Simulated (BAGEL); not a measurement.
# One shape, several levels: doublet GeH3F+

Wanted: a comparison of 3 runs (ROHF/6-31G*, UHF/6-31G*, ROHF/def2-TZVP) of doublet GeH3F+. 

Program for the calculation: BAGEL 1.2.2.

5 further runs of the same task are left out: 3 that didn't finish, 2 set aside as unsound or not needed.

### Step 1. The structure to begin with

GeH3F+ has 5 atoms, charge +1, and is taken as a doublet. As SMILES of the parent species, `[H][Ge]([H])([H])[F]`. The shape comes from GFN2-xTB, which is rough for such elements, and wasn't checked as a minimum. That shape belongs to the parent species and isn't relaxed for this state.

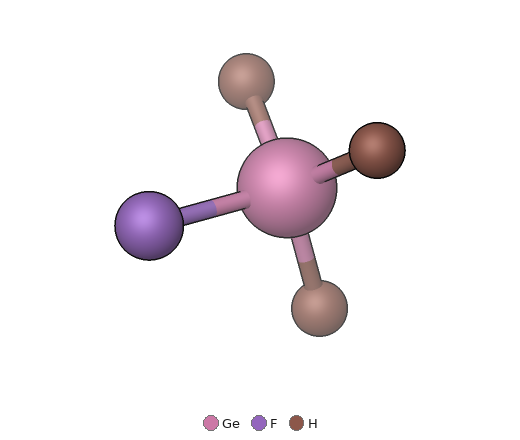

The structure, seen from a chosen angle (germanium pink, fluorine purple, hydrogen brown).

### Step 2. The energy at ROHF/6-31G(d) (density fitting with qzvpp-jkfit, spherical functions) (run 1)

The input, calc.json:

```json
{ "bagel": [

{
  "title": "molecule",
  "basis": "6-31gs.json",
  "df_basis": "qzvpp-jkfit",
  "angstrom": "true",
  "geometry": [
    { "atom": "Ge", "xyz": [      -0.001260,       0.000720,      -0.139740 ] },
    { "atom": "F", "xyz": [       0.010260,      -0.018210,       1.594920 ] },
    { "atom": "H", "xyz": [       1.448570,       0.011740,      -0.494610 ] },
    { "atom": "H", "xyz": [      -0.731820,       1.260740,      -0.465520 ] },
    { "atom": "H", "xyz": [      -0.725750,      -1.254990,      -0.495050 ] }
  ]
},

{ "title": "rohf", "charge": 1, "nopen": 1 },

{ "title": "print", "file": "orbitals.molden", "orbitals": "true" }

]}
```

The basis set 6-31G* is read from a file made from the Basis Set Exchange's data (not shown).

The run is started by

```sh
BAGEL_NUM_THREADS=1 BAGEL calc.json > calc.out
```

The log of the run:

```text
* using 1 threads per process

  ===============================================================
  ===============================================================

  *** Geometry ***

  { "atom" : "Ge", "xyz" : [     -0.002381,      0.001361,     -0.264070 ] },
  { "atom" : "F", "xyz" : [      0.019389,     -0.034412,      3.013962 ] },
  { "atom" : "H", "xyz" : [      2.737401,      0.022185,     -0.934677 ] },
  { "atom" : "H", "xyz" : [     -1.382939,      2.382453,     -0.879705 ] },
  { "atom" : "H", "xyz" : [     -1.371469,     -2.371587,     -0.935509 ] },

  Number of auxiliary basis functions:      397

  Since a DF basis is specified, we compute 2- and 3-index integrals:
    o Being stored without compression. Storage requirement is 0.009 GB

  Number of basis functions:       52
  Number of electrons      :       44

    * METHOD: MOLECULE                             0.12

  *** Open-shell HF ***

  === Nuclear Repulsion ===
   128.1491180005

      * DIIS with orbital gradients will be used.

  === ROHF iteration (6-31gs.json) ===
      0      -2175.62868267          0.05105842           0.05
      1      -2175.69112491          0.04775996           0.04
      2      -2175.73257242          0.03709069           0.04
      3      -2175.80293300          0.00132736           0.05
      4      -2175.80289652          0.00072218           0.05
      5      -2175.80305280          0.00062143           0.04
      6      -2175.80315265          0.00058139           0.05
      7      -2175.80339462          0.00050856           0.05
      8      -2175.80355779          0.00053231           0.04
      9      -2175.80359039          0.00051861           0.05
     10      -2175.80336556          0.00027519           0.05
     11      -2175.80331584          0.00012715           0.05
     12      -2175.80332693          0.00005727           0.05
     13      -2175.80332667          0.00003257           0.04
     14      -2175.80332894          0.00001810           0.05
     15      -2175.80332873          0.00001168           0.05
[... 32 lines of this table left out ...]
     48      -2175.80332860          0.00000007           0.05
     49      -2175.80332860          0.00000007           0.05
     50      -2175.80332860          0.00000007           0.05
     51      -2175.80332860          0.00000006           0.05
     52      -2175.80332860          0.00000004           0.05
     53      -2175.80332860          0.00000002           0.05
     54      -2175.80332861          0.00000001           0.05
     55      -2175.80332861          0.00000001           0.04
    * SCF iteration converged.

    * S^2 (ROHF) is 0.7500

    * Permanent dipole moment:
           (   -0.255299,    -0.484090,     1.780438) a.u.

    * METHOD: ROHF                                 2.69

    * METHOD: PRINT                                0.01

  ===============================================================
```

It took 3.3 s on 1 thread of Arm Neoverse V2, shared host.

### Step 3. The energy at UHF/6-31G(d) (density fitting with qzvpp-jkfit, spherical functions) (run 2)

The input, hf.json:

```json
{ "bagel" : [

{
  "title" : "molecule",
  "basis" : "6-31gs.json",
  "df_basis" : "qzvpp-jkfit",
  "angstrom" : true,
  "geometry" : [
    { "atom" : "Ge", "xyz" : [      -0.001260,       0.000720,      -0.139740 ] },
    { "atom" : "F", "xyz" : [       0.010260,      -0.018210,       1.594920 ] },
    { "atom" : "H", "xyz" : [       1.448570,       0.011740,      -0.494610 ] },
    { "atom" : "H", "xyz" : [      -0.731820,       1.260740,      -0.465520 ] },
    { "atom" : "H", "xyz" : [      -0.725750,      -1.254990,      -0.495050 ] }
  ]
},

{
  "title" : "uhf",
  "charge" : 1,
  "nopen" : 1
},

{
  "title" : "print",
  "file" : "orbitals.molden",
  "orbitals" : true
}

]}
```

The basis set 6-31G* is read from a file made from the Basis Set Exchange's data (not shown).

The run is started by

```sh
BAGEL_NUM_THREADS=1 BAGEL hf.json > hf.out
```

The log of the run:

```text
* using 1 threads per process

  ===============================================================
  ===============================================================

  *** Geometry ***

  { "atom" : "Ge", "xyz" : [     -0.002381,      0.001361,     -0.264070 ] },
  { "atom" : "F", "xyz" : [      0.019389,     -0.034412,      3.013962 ] },
  { "atom" : "H", "xyz" : [      2.737401,      0.022185,     -0.934677 ] },
  { "atom" : "H", "xyz" : [     -1.382939,      2.382453,     -0.879705 ] },
  { "atom" : "H", "xyz" : [     -1.371469,     -2.371587,     -0.935509 ] },

  Number of auxiliary basis functions:      397

  Since a DF basis is specified, we compute 2- and 3-index integrals:
    o Being stored without compression. Storage requirement is 0.009 GB

  Number of basis functions:       52
  Number of electrons      :       44

    * METHOD: MOLECULE                             0.12

  *** Open-shell HF ***

  === Nuclear Repulsion ===
   128.1491180005

      * DIIS with orbital gradients will be used.

  === UHF iteration (6-31gs.json) ===
      0      -2175.62868267          0.05105842           0.05
      1      -2175.69994289          0.04741859           0.05
      2      -2175.74701927          0.03641364           0.05
      3      -2175.81417111          0.00142093           0.05
      4      -2175.81511697          0.00058978           0.05
      5      -2175.81537494          0.00039620           0.05
      6      -2175.81549410          0.00031379           0.05
      7      -2175.81561311          0.00022066           0.05
      8      -2175.81568403          0.00011705           0.05
      9      -2175.81571553          0.00003415           0.04
     10      -2175.81571764          0.00002899           0.04
     11      -2175.81571859          0.00001395           0.05
     12      -2175.81571904          0.00001192           0.05
     13      -2175.81571920          0.00001099           0.05
     14      -2175.81571934          0.00001041           0.05
     15      -2175.81571942          0.00001024           0.05
[... 32 lines of this table left out ...]
     48      -2175.81571523          0.00000034           0.04
     49      -2175.81571523          0.00000027           0.05
     50      -2175.81571522          0.00000017           0.05
     51      -2175.81571522          0.00000013           0.05
     52      -2175.81571522          0.00000005           0.04
     53      -2175.81571522          0.00000003           0.05
     54      -2175.81571522          0.00000002           0.04
     55      -2175.81571522          0.00000001           0.05
    * SCF iteration converged.

    * S^2 (UHF) is 0.8062

    * Permanent dipole moment:
           (   -0.256531,    -0.456926,     1.762462) a.u.

    * METHOD: UHF                                  2.71

    * METHOD: PRINT                                0.01

  ===============================================================
```

It took 3.3 s on 1 thread of Arm Neoverse V2, shared host.

### Step 4. A single-point energy at ROHF/def2-TZVP (density fitting with qzvpp-jkfit) (run 3)

The input, job.json:

```json
{ "bagel": [

{
  "title": "molecule",
  "basis": "def2-tzvp.json",
  "df_basis": "qzvpp-jkfit",
  "angstrom": "true",
  "geometry": [
    { "atom": "Ge", "xyz": [   -0.001260,    0.000720,   -0.139740 ] },
    { "atom": "F", "xyz": [    0.010260,   -0.018210,    1.594920 ] },
    { "atom": "H", "xyz": [    1.448570,    0.011740,   -0.494610 ] },
    { "atom": "H", "xyz": [   -0.731820,    1.260740,   -0.465520 ] },
    { "atom": "H", "xyz": [   -0.725750,   -1.254990,   -0.495050 ] }
  ]
},
{
  "title": "rohf",
  "charge": 1,
  "nopen": 1
},
{
  "title": "print",
  "file": "orbitals.molden",
  "orbitals": "true"
}

]}
```

The basis set def2-TZVP is read from a file made from the Basis Set Exchange's data (not shown).

The run is started by

```sh
BAGEL_NUM_THREADS=1 BAGEL job.json > job.out
```

The log of the run:

```text
* using 1 threads per process

  ===============================================================
  ===============================================================

  *** Geometry ***

  { "atom" : "Ge", "xyz" : [     -0.002381,      0.001361,     -0.264070 ] },
  { "atom" : "F", "xyz" : [      0.019389,     -0.034412,      3.013962 ] },
  { "atom" : "H", "xyz" : [      2.737401,      0.022185,     -0.934677 ] },
  { "atom" : "H", "xyz" : [     -1.382939,      2.382453,     -0.879705 ] },
  { "atom" : "H", "xyz" : [     -1.371469,     -2.371587,     -0.935509 ] },

  Number of auxiliary basis functions:      397

  Since a DF basis is specified, we compute 2- and 3-index integrals:
    o Being stored without compression. Storage requirement is 0.030 GB

  Number of basis functions:       97
  Number of electrons      :       44

    * METHOD: MOLECULE                             0.16

  *** Open-shell HF ***

  === Nuclear Repulsion ===
   128.1491180005

      * DIIS with orbital gradients will be used.

  === ROHF iteration (def2-tzvp.json) ===
      0      -2175.94022090          0.04585307           0.10
      1      -2175.99670990          0.04365188           0.10
      2      -2176.04864066          0.03543857           0.10
      3      -2176.15205233          0.00164456           0.10
      4      -2176.15234568          0.00086676           0.10
      5      -2176.15274138          0.00071024           0.11
      6      -2176.15302695          0.00060239           0.10
      7      -2176.15344561          0.00044999           0.10
      8      -2176.15365688          0.00049180           0.10
      9      -2176.15352873          0.00041472           0.10
     10      -2176.15333071          0.00023590           0.10
     11      -2176.15331739          0.00011673           0.10
     12      -2176.15329454          0.00005097           0.10
     13      -2176.15330037          0.00002739           0.10
     14      -2176.15329949          0.00001706           0.10
     15      -2176.15329974          0.00001389           0.10
     16      -2176.15329987          0.00001419           0.10
     17      -2176.15329989          0.00001413           0.10
     18      -2176.15329991          0.00001497           0.10
     19      -2176.15329995          0.00001382           0.10
     20      -2176.15329996          0.00000654           0.10
     21      -2176.15329965          0.00000314           0.10
     22      -2176.15329943          0.00000200           0.10
     23      -2176.15329951          0.00000109           0.10
     24      -2176.15329947          0.00000067           0.10
     25      -2176.15329948          0.00000029           0.11
     26      -2176.15329953          0.00000021           0.10
     27      -2176.15329954          0.00000019           0.10
     28      -2176.15329955          0.00000019           0.10
     29      -2176.15329954          0.00000019           0.10
     30      -2176.15329954          0.00000020           0.10
     31      -2176.15329955          0.00000020           0.10
     32      -2176.15329955          0.00000018           0.10
     33      -2176.15329955          0.00000016           0.10
     34      -2176.15329955          0.00000011           0.10
     35      -2176.15329955          0.00000008           0.10
     36      -2176.15329955          0.00000006           0.10
     37      -2176.15329954          0.00000003           0.10
     38      -2176.15329954          0.00000001           0.11
     39      -2176.15329954          0.00000001           0.10
    * SCF iteration converged.

    * S^2 (ROHF) is 0.7500

    * Permanent dipole moment:
           (   -0.257926,    -0.489302,     1.802653) a.u.

    * METHOD: ROHF                                 4.30

    * METHOD: PRINT                                0.02

  ===============================================================
```

Run time: 4.8 s. Hardware: 1 thread of Arm Neoverse V2, shared host; peak memory 0.11 GiB.

### Step 5. The series

```tsv
run	level	energy (Eh)	⟨S²⟩	wall time
1	ROHF/6-31G* (density fitting with qzvpp-jkfit, spherical functions)	-2175.803329	0.750	3.3 s
2	UHF/6-31G* (density fitting with qzvpp-jkfit, spherical functions)	-2175.815715	0.806	3.3 s
3	ROHF/def2-TZVP (density fitting with qzvpp-jkfit)	-2176.153300	0.750	4.8 s
```

### Step 6. Results

```
           quantity           value
run 3: total energy  -2176.15330 Eh
        run 3: ⟨S²⟩           0.750
```

Over the runs the total energy spans 9.523 eV. All runs together took 11 s, the longest 4.8 s.
